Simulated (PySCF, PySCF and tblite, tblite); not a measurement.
**C₅H₁₀NO+: a path driven as a shift of bonds, and NMR exchange**

Aim: the barrier and rate of a shift of bonds in C₅H₁₀NO+ (`C1[NH2+][C@@H]2C[C@H]1CO2`), and what it does to NMR lines.

Programs: PySCF 2.14.0 with density-fitted response routines of our own, and tblite 0.8.0. All values are computed, except where a source is named. Atoms count from 0 throughout.

## (1) The starting structure

17 atoms, charge 1, multiplicity 1; geometry from: force field or distance geometry start.

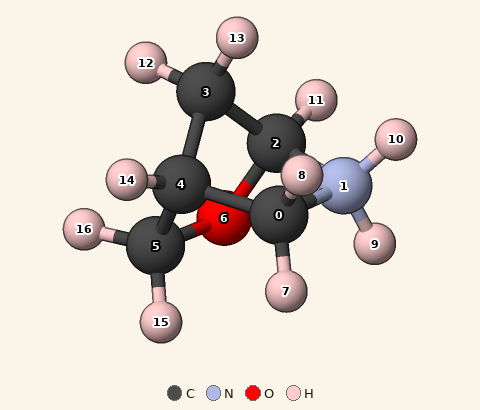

The starting geometry (carbon dark grey, nitrogen light blue, oxygen red, hydrogen pink), atoms numbered.

## (2) GFN2-xTB relaxation, start minimum

The job: settings as JSON, then the geometry in Å.

```
{"job": {"xc": "GFN2-xTB", "basis": "xTB", "kind": "relax"}, "charge": 1, "multiplicity": 1}
C     -0.465900    -0.778700    -1.000500
N     -1.422200    -0.259100     0.044200
C     -0.560500     0.644700     0.863900
C      0.324600     1.289900    -0.193900
C      0.834600    -0.075200    -0.625100
C      1.312700    -0.620100     0.706500
O      0.305600    -0.160100     1.633700
H     -0.431000    -1.861800    -0.927500
H     -0.864600    -0.457800    -1.966800
H     -1.747200    -1.011600     0.683400
H     -2.235700     0.218700    -0.339100
H     -1.194300     1.308600     1.468400
H      1.109000     1.909100     0.255600
H     -0.211600     1.835100    -0.962000
H      1.583900    -0.073800    -1.421100
H      1.376700    -1.709900     0.754700
H      2.278900    -0.186200     1.015800
```

Started as:

```console
$ OMP_NUM_THREADS=1 python ens_run.py task.json out
```

This one command runs the whole study; its stages follow in the order run.

Output:

```text
step      E/eV     max force
  0    -608.63144    1.510
  1    -608.70102    0.637
  2    -608.72155    0.410
  3    -608.73349    0.346
  4    -608.74166    0.260
  5    -608.74859    0.255
  6    -608.75300    0.142
  7    -608.75535    0.103
  8    -608.75647    0.087
  9    -608.75702    0.069
 10    -608.75733    0.040
 11    -608.75754    0.036
 12    -608.75773    0.036
 13    -608.75790    0.035
 14    -608.75806    0.039
 15    -608.75823    0.040
 16    -608.75837    0.025
 17    -608.75847    0.022
 18    -608.75855    0.023
 19    -608.75863    0.025
 20    -608.75872    0.023
 21    -608.75880    0.023
 22    -608.75883    0.011
 23    -608.75885    0.010
 24    -608.75886    0.008
 25    -608.75888    0.010
 26    -608.75889    0.007
 27    -608.75889    0.007
 28    -608.75890    0.006
 29    -608.75890    0.006
 30    -608.75891    0.006
 31    -608.75891    0.006
 32    -608.75892    0.008
 33    -608.75893    0.008
 34    -608.75894    0.008
 35    -608.75894    0.006
 36    -608.75895    0.007
 37    -608.75896    0.006
 38    -608.75896    0.007
 39    -608.75897    0.008
 40    -608.75897    0.005
 41    -608.75898    0.003
 42    -608.75898    0.003
```

Gain 0.128 eV; displacement 0.04 Å root mean square.

## (3) Relaxed scan, to the middle

The job: settings as JSON, then the geometry in Å.

```
{"job": {"xc": "GFN2-xTB", "basis": "xTB", "coordinate": [["d", [9, 1], 1], ["d", [9, 6], -1]], "kind": "drive"}, "charge": 1, "multiplicity": 1}
C     -0.477726    -0.774400    -1.002082
N     -1.420995    -0.275721     0.056281
C     -0.533368     0.686979     0.897224
C      0.321031     1.302844    -0.199404
C      0.836084    -0.070013    -0.639610
C      1.294953    -0.618324     0.715338
O      0.284977    -0.126749     1.623836
H     -0.394176    -1.860023    -0.965088
H     -0.828090    -0.477789    -1.990412
H     -1.742863    -1.033283     0.668002
H     -2.240048     0.190818    -0.341261
H     -1.147833     1.311339     1.543141
H      1.100056     1.939041     0.213906
H     -0.235579     1.847691    -0.956307
H      1.587597    -0.097889    -1.420407
H      1.320963    -1.707686     0.768618
H      2.268019    -0.224803     1.018314
```

Output:

```text
point  coordinate     E/eV
  0     -1.249     -608.74354
  1     -1.104     -608.69865
  2     -0.962     -608.62050
  3     -0.820     -608.50740
  4     -0.677     -608.35746
  5     -0.531     -608.17490
  6     -0.377     -607.96767
  7     -0.212     -607.76107
  8     -0.035     -607.59582
```

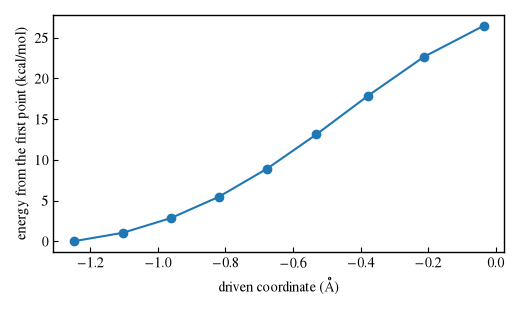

Energy along the scan.

## (4) Relaxed scan, from the middle, back

The job: settings as JSON, then the geometry in Å.

```
{"job": {"xc": "GFN2-xTB", "basis": "xTB", "coordinate": [["d", [9, 1], 1], ["d", [9, 6], -1]], "kind": "drive"}, "charge": 1, "multiplicity": 1}
C     -0.514442    -0.705016    -1.077871
N     -1.412649    -0.290242     0.033368
C     -0.645584     0.749968     0.766792
C      0.359926     1.306115    -0.212303
C      0.821282    -0.090585    -0.636524
C      1.175170    -0.665522     0.737840
O      0.069721    -0.219200     1.573680
H     -0.488067    -1.791485    -1.164029
H     -0.836475    -0.287879    -2.034105
H     -0.945315    -0.911136     1.067239
H     -2.382705    -0.138015    -0.231267
H     -1.237592     1.410645     1.396241
H      1.132825     1.899929     0.267941
H     -0.102602     1.885273    -1.007083
H      1.616055    -0.150148    -1.370741
H      1.236273    -1.753017     0.776547
H      2.101589    -0.243927     1.133079
```

Output:

```text
point  coordinate     E/eV
  0     -0.247     -607.80192
  1     -0.406     -608.00754
  2     -0.556     -608.20745
  3     -0.699     -608.38236
  4     -0.839     -608.52436
  5     -0.979     -608.63164
  6     -1.119     -608.70450
  7     -1.260     -608.74607
```

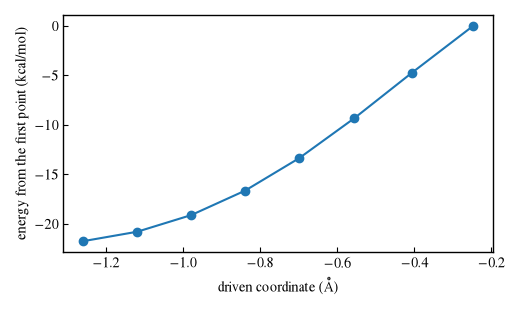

Energy along the scan.

## (5) Relaxed scan, from the middle, on

job is that of step 4.

Output:

```text
point  coordinate     E/eV
  0      0.114     -607.52587
  1      0.305     -607.54315
  2      0.480     -607.63851
  3      0.642     -607.75197
  4      0.798     -607.85445
  5      0.951     -607.93570
  6      1.104     -607.99417
  7      1.258     -608.02879
```

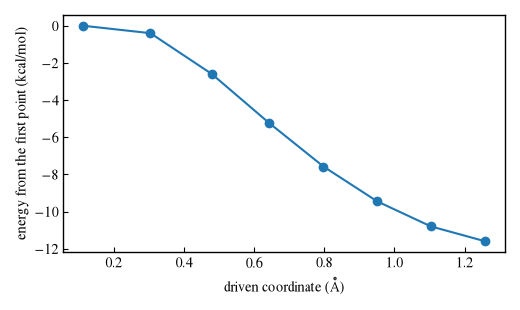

Energy along the scan.

## (6) Nudged elastic band, leg 1

The job: settings as JSON, then the geometry in Å.

```
{"job": {"xc": "GFN2-xTB", "basis": "xTB", "kind": "neb"}, "charge": 1, "multiplicity": 1}
C     -0.463557    -0.774887    -1.008539
N     -1.425326    -0.282521     0.036081
C     -0.555630     0.683592     0.891951
C      0.312900     1.304315    -0.190728
C      0.841220    -0.065687    -0.623903
C      1.280964    -0.613491     0.737567
O      0.254979    -0.126895     1.630680
H     -0.376115    -1.860267    -0.973241
H     -0.799674    -0.476844    -2.001394
H     -1.752579    -1.042717     0.641601
H     -2.240512     0.180638    -0.373196
H     -1.183102     1.304724     1.528499
H      1.082061     1.944216     0.234986
H     -0.234552     1.846601    -0.956060
H      1.605237    -0.089605    -1.392511
H      1.310739    -1.702796     0.790352
H      2.247396    -0.216222     1.056453
```

Output:

```text
image   E - E0 / eV
  0       0.0000
  1       0.0122
  2       0.0100
  3       0.0583
  4       1.3107
  5       0.4545
  6       0.2073
```

The run did not converge, so its numbers are no properties of the molecule.

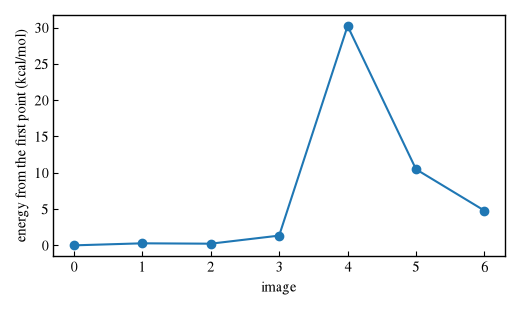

Energy along the band.

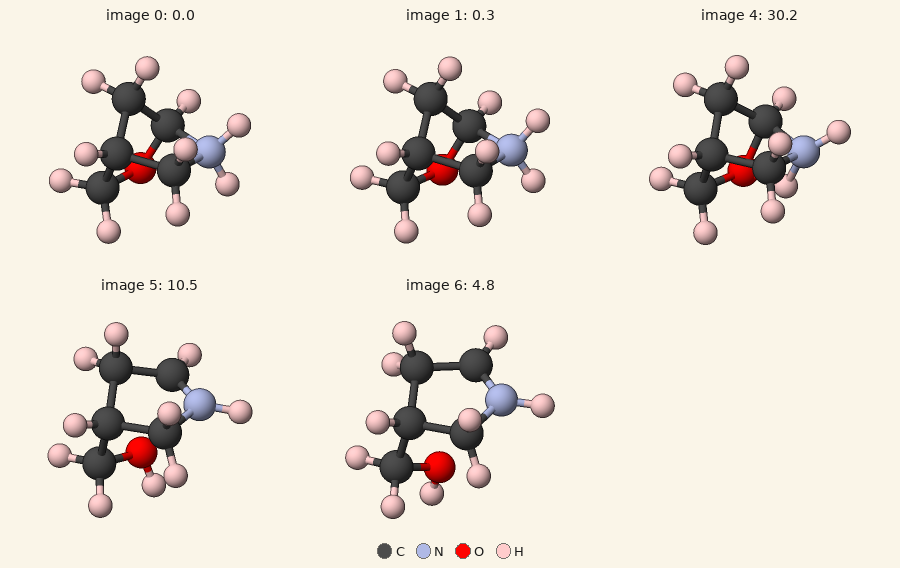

Images along the band, with energies in kcal/mol.

## (7) Saddle search, leg 1

The job: settings as JSON, then the geometry in Å.

```
{"job": {"xc": "GFN2-xTB", "basis": "xTB", "kind": "saddle"}, "charge": 1, "multiplicity": 1}
C     -0.514847    -0.704331    -1.079901
N     -1.418307    -0.287656     0.025545
C     -0.657146     0.746386     0.755646
C      0.359900     1.303751    -0.211154
C      0.821763    -0.091913    -0.637449
C      1.177686    -0.669783     0.733804
O      0.064212    -0.232334     1.568763
H     -0.491696    -1.790995    -1.161981
H     -0.827096    -0.291589    -2.041611
H     -0.884570    -0.909688     1.116169
H     -2.377903    -0.111810    -0.257932
H     -1.244729     1.407217     1.389163
H      1.129237     1.897322     0.274490
H     -0.095606     1.883376    -1.009735
H      1.616245    -0.150278    -1.371605
H      1.246063    -1.756875     0.769780
H      2.096795    -0.240800     1.138008
```

Output:

```text
step      E/eV     max force
  0    -607.52587   0.3758
  1    -607.51946   0.0220
  2    -607.51948   0.0010
lowest wavenumbers (cm-1): -1467.0 289.8 385.1 451.4 555.0 633.4
```

Point group C1; 1 imaginary mode, 1467i cm⁻¹, carried by H9. Steps downhill from it reached both ends.

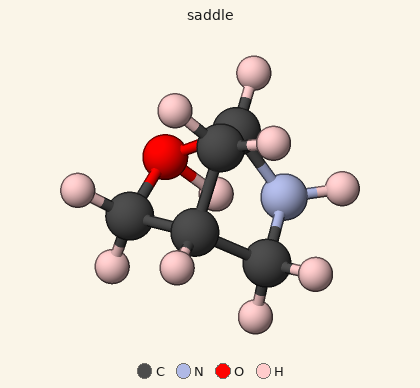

The saddle point.

## (8) DFT refinement, start: B3LYP-D3(BJ)/def2-SVP

The job: settings as JSON, then the geometry in Å.

```
{"job": {"xc": "B3LYP", "basis": "def2-SVP", "kind": "refine"}, "charge": 1, "multiplicity": 1}
C     -0.477726    -0.774400    -1.002082
N     -1.420995    -0.275721     0.056281
C     -0.533368     0.686979     0.897224
C      0.321031     1.302844    -0.199404
C      0.836084    -0.070013    -0.639610
C      1.294953    -0.618324     0.715338
O      0.284977    -0.126749     1.623836
H     -0.394176    -1.860023    -0.965088
H     -0.828090    -0.477789    -1.990412
H     -1.742863    -1.033283     0.668002
H     -2.240048     0.190818    -0.341261
H     -1.147833     1.311339     1.543141
H      1.100056     1.939041     0.213906
H     -0.235579     1.847691    -0.956307
H      1.587597    -0.097889    -1.420407
H      1.320963    -1.707686     0.768618
H      2.268019    -0.224803     1.018314
```

Output:

```text
step      E/eV     max force
  0     -8872.37934   0.8894
  1     -8872.43023   0.1547
  2     -8872.43110   0.0181
  3     -8872.43112   0.0030
```

Run time: 41 s. Hardware: 1 thread of INTEL XEON PLATINUM 8581C at 2.30GHz, shared host; peak memory 0.62 GiB.

Gain 0.052 eV; displacement 0.02 Å root mean square.

DFT refinement, saddle of leg 1: B3LYP-D3(BJ)/def2-SVP:

The job: settings as JSON, then the geometry in Å.

```
{"job": {"xc": "B3LYP", "basis": "def2-SVP", "kind": "refine"}, "charge": 1, "multiplicity": 1}
C     -0.518001    -0.707649    -1.076991
N     -1.427919    -0.281308     0.020715
C     -0.663646     0.742724     0.752048
C      0.360084     1.302292    -0.207387
C      0.820308    -0.092833    -0.638887
C      1.180760    -0.670042     0.731258
O      0.058924    -0.246796     1.563511
H     -0.495853    -1.795708    -1.148075
H     -0.827603    -0.305602    -2.044092
H     -0.867086    -0.912241     1.133609
H     -2.376526    -0.079032    -0.281364
H     -1.247390     1.401098     1.391814
H      1.129000     1.892964     0.283873
H     -0.093076     1.885839    -1.004631
H      1.610963    -0.150431    -1.378236
H      1.263762    -1.755845     0.766302
H      2.093301    -0.227431     1.136533
```

Output:

```text
step      E/eV     max force
  0     -8870.87782   1.1824
  1     -8870.96727   0.3566
  2     -8870.96945   0.0744
  3     -8870.96891   0.0658
  4     -8870.96987   0.0127
```

It took 54 s on 1 thread of INTEL XEON PLATINUM 8581C at 2.30GHz, shared host; peak memory 0.62 GiB.

Gain 0.092 eV; displacement 0.03 Å root mean square.

## (9) DFT refinement, end: B3LYP-D3(BJ)/def2-SVP

The job: settings as JSON, then the geometry in Å.

```
{"job": {"xc": "B3LYP", "basis": "def2-SVP", "kind": "refine"}, "charge": 1, "multiplicity": 1}
C     -0.598724    -0.666877    -1.071167
N     -1.609235     0.130636    -0.411047
C     -1.157760     1.205071     0.106842
C      0.282670     1.362092    -0.121938
C      0.715500    -0.056347    -0.549188
C      1.194293    -0.833334     0.681750
O      0.131788    -0.842611     1.612969
H     -0.707937    -1.717141    -0.798020
H     -0.707520    -0.572144    -2.155576
H      0.413037    -1.296151     2.414320
H     -2.573763    -0.183243    -0.364799
H     -1.780169     1.907816     0.640942
H      0.803103     1.720855     0.766663
H      0.448301     2.104977    -0.908908
H      1.499574    -0.049947    -1.302880
H      1.467407    -1.855100     0.388446
H      2.083885    -0.346399     1.100189
```

Output:

```text
step      E/eV     max force
  0     -8872.57836   0.9588
  1     -8872.64029   0.2440
  2     -8872.64385   0.0229
  3     -8872.64391   0.0163
  4     -8872.64392   0.0046
```

Wall time 51 s (1 thread of INTEL XEON PLATINUM 8581C at 2.30GHz, shared host); peak memory 0.62 GiB.

Relaxing gained 0.066 eV and moved the atoms by 0.05 Å on average (rms).

## (10) Shieldings, start: PBE0/pcSseg-1

The job: settings as JSON, then the geometry in Å.

```
{"job": {"kind": "nmr", "xc": "PBE0", "basis": "pcSseg-1", "pop": false}, "charge": 1, "multiplicity": 1}
C     -0.464105    -0.788362    -1.016230
N     -1.436885    -0.270105     0.053166
C     -0.530522     0.695569     0.906778
C      0.324245     1.305316    -0.193855
C      0.846657    -0.075839    -0.636726
C      1.322032    -0.623347     0.714931
O      0.283361    -0.140864     1.625910
H     -0.422034    -1.883272    -0.961894
H     -0.839802    -0.487337    -2.001773
H     -1.779917    -1.018901     0.667743
H     -2.255886     0.199228    -0.353127
H     -1.161948     1.314972     1.555162
H      1.099209     1.959424     0.227678
H     -0.239042     1.854598    -0.962131
H      1.597346    -0.094190    -1.435813
H      1.356159    -1.720621     0.773613
H      2.294135    -0.214239     1.026658
```

Output:

```text
coarse grid: 13784 points
cycle   1  E = -325.7300550877  dE =  1.297e+00  |g| = 6.072e-01  |ddm| = 3.523e+00
cycle   2  E = -325.6329536069  dE =  9.710e-02  |g| = 9.632e-01  |ddm| = 1.462e+00
cycle   3  E = -325.8044887120  dE = -1.715e-01  |g| = 8.579e-02  |ddm| = 8.915e-01
cycle   4  E = -325.8056271580  dE = -1.138e-03  |g| = 3.806e-02  |ddm| = 9.748e-02
cycle   5  E = -325.8059514229  dE = -3.243e-04  |g| = 8.137e-03  |ddm| = 3.835e-02
cycle   6  E = -325.8059651852  dE = -1.376e-05  |g| = 1.588e-03  |ddm| = 7.168e-03
cycle   7  E = -325.8059656423  dE = -4.571e-07  |g| = 5.878e-04  |ddm| = 1.294e-03
final grid: 131960 points
cycle   8  E = -325.8572751866  dE = -4.167e-05  |g| = 1.175e-02  |ddm| = 3.642e-02
cycle   9  E = -325.8572443035  dE =  3.088e-05  |g| = 1.759e-02  |ddm| = 2.065e-02
cycle  10  E = -325.8573028169  dE = -5.851e-05  |g| = 1.434e-03  |ddm| = 1.300e-02
cycle  11  E = -325.8573032374  dE = -4.205e-07  |g| = 3.366e-04  |ddm| = 1.412e-03
cycle  12  E = -325.8573032591  dE = -2.171e-08  |g| = 5.190e-05  |ddm| = 3.395e-04
cycle  13  E = -325.8573032595  dE = -4.339e-10  |g| = 2.414e-05  |ddm| = 6.151e-05
converged SCF energy = -325.8573032595

GIAO shielding tensors (ppm)
atom      isotropic    diamagn.    paramagn.     s11        s22        s33       span
  0 C      127.953     247.188    -119.234    101.511    134.242    148.106     46.595
  1 N      169.616     323.816    -154.201    143.473    153.498    211.876     68.404
  2 C       84.438     249.187    -164.749     64.282     91.866     97.165     32.884
  3 C      145.950     248.764    -102.814    136.277    147.207    154.366     18.090
  4 C      144.713     249.792    -105.079    130.938    138.234    164.966     34.028
  5 C      105.500     245.519    -140.019     77.282     96.464    142.753     65.472
  6 O      243.817     394.921    -151.104    191.962    238.723    300.767    108.806
  7 H       27.644      28.548      -0.904     23.377     25.376     34.178     10.800
  8 H       27.769      28.824      -1.055     23.072     25.355     34.880     11.808
  9 H       27.193      29.834      -2.641     21.675     23.272     36.632     14.957
 10 H       27.001      29.570      -2.570     20.704     22.331     37.967     17.264
 11 H       25.519      28.654      -3.134     22.242     23.522     30.794      8.552
 12 H       28.633      29.139      -0.507     24.323     25.105     36.470     12.146
 13 H       29.329      30.195      -0.866     25.129     26.199     36.658     11.529
 14 H       28.151      29.553      -1.402     23.808     24.825     35.821     12.012
 15 H       26.990      28.423      -1.433     23.464     24.917     32.588      9.124
 16 H       26.736      27.869      -1.134     22.377     24.430     33.400     11.023
```

Wall time 15 s (1 thread of INTEL XEON PLATINUM 8581C at 2.30GHz, shared host); peak memory 0.78 GiB.

This run: HOMO -12.79 eV, LUMO -4.13 eV.

## (11) Shieldings, saddle of leg 1: PBE0/pcSseg-1

The job: settings as JSON, then the geometry in Å.

```
{"job": {"kind": "nmr", "xc": "PBE0", "basis": "pcSseg-1", "pop": false}, "charge": 1, "multiplicity": 1}
C     -0.509308    -0.714438    -1.101810
N     -1.425227    -0.294626     0.024931
C     -0.676946     0.771263     0.735595
C      0.365946     1.308376    -0.209181
C      0.828760    -0.098306    -0.640393
C      1.207205    -0.684471     0.722925
O      0.052491    -0.246576     1.578662
H     -0.501642    -1.808811    -1.190235
H     -0.838741    -0.281150    -2.056878
H     -0.868477    -0.878939     1.143777
H     -2.403222    -0.124390    -0.220400
H     -1.278062     1.415400     1.384797
H      1.134187     1.910572     0.294886
H     -0.084128     1.897158    -1.021193
H      1.631100    -0.147463    -1.386025
H      1.250471    -1.778826     0.787647
H      2.115592    -0.244774     1.152894
```

Output:

```text
coarse grid: 13784 points
cycle   1  E = -325.7000267418  dE =  1.303e+00  |g| = 4.812e-01  |ddm| = 3.533e+00
cycle   2  E = -325.6595761431  dE =  4.045e-02  |g| = 6.876e-01  |ddm| = 8.368e-01
cycle   3  E = -325.7446866123  dE = -8.511e-02  |g| = 1.154e-01  |ddm| = 4.582e-01
cycle   4  E = -325.7468716201  dE = -2.185e-03  |g| = 3.951e-02  |ddm| = 1.037e-01
cycle   5  E = -325.7471994859  dE = -3.279e-04  |g| = 7.034e-03  |ddm| = 3.410e-02
cycle   6  E = -325.7472091842  dE = -9.698e-06  |g| = 2.454e-03  |ddm| = 6.899e-03
final grid: 131960 points
cycle   7  E = -325.8039158237  dE = -3.693e-05  |g| = 1.532e-02  |ddm| = 3.980e-02
cycle   8  E = -325.8038291690  dE =  8.665e-05  |g| = 2.679e-02  |ddm| = 2.467e-02
cycle   9  E = -325.8039598901  dE = -1.307e-04  |g| = 1.891e-03  |ddm| = 1.605e-02
cycle  10  E = -325.8039606803  dE = -7.902e-07  |g| = 3.434e-04  |ddm| = 1.660e-03
cycle  11  E = -325.8039607034  dE = -2.306e-08  |g| = 5.694e-05  |ddm| = 3.790e-04
cycle  12  E = -325.8039607038  dE = -4.659e-10  |g| = 3.191e-05  |ddm| = 7.317e-05
cycle  13  E = -325.8039607041  dE = -2.256e-10  |g| = 4.403e-06  |ddm| = 2.425e-05
converged SCF energy = -325.8039607041

GIAO shielding tensors (ppm)
atom      isotropic    diamagn.    paramagn.     s11        s22        s33       span
  0 C      128.946     245.255    -116.309    105.370    134.530    146.937     41.567
  1 N      143.881     324.200    -180.319     50.805    170.404    210.433    159.628
  2 C       86.314     252.719    -166.405     49.216     94.648    115.077     65.861
  3 C      147.448     247.769    -100.321    138.528    144.698    159.117     20.589
  4 C      144.726     249.849    -105.123    133.298    139.233    161.646     28.348
  5 C       99.101     246.969    -147.868     58.696     95.085    143.523     84.828
  6 O       89.536     398.973    -309.437   -153.434    181.815    240.226    393.660
  7 H       27.458      28.044      -0.586     23.469     24.911     33.995     10.525
  8 H       27.675      28.498      -0.823     23.047     25.017     34.961     11.913
  9 H       13.602      22.662      -9.060      0.618     12.344     27.844     27.227
 10 H       26.573      30.605      -4.031     20.090     22.819     36.811     16.722
 11 H       25.574      29.118      -3.544     22.648     23.302     30.774      8.126
 12 H       28.694      28.923      -0.229     24.608     24.884     36.590     11.982
 13 H       28.924      29.020      -0.096     24.637     25.442     36.692     12.055
 14 H       27.978      29.301      -1.323     23.897     24.409     35.627     11.729
 15 H       26.351      27.996      -1.645     22.720     24.496     31.837      9.117
 16 H       26.699      27.874      -1.175     22.051     24.418     33.630     11.579
```

Wall time 15 s (1 thread of INTEL XEON PLATINUM 8581C at 2.30GHz, shared host); peak memory 0.8 GiB.

Key values: HOMO -13.31 eV, LUMO -3.70 eV.

(Continued in part 2 of 2.)

Hardware used for the timed runs behind this: one thread of Intel Xeon Platinum 8581C. The machines were shared with other jobs.
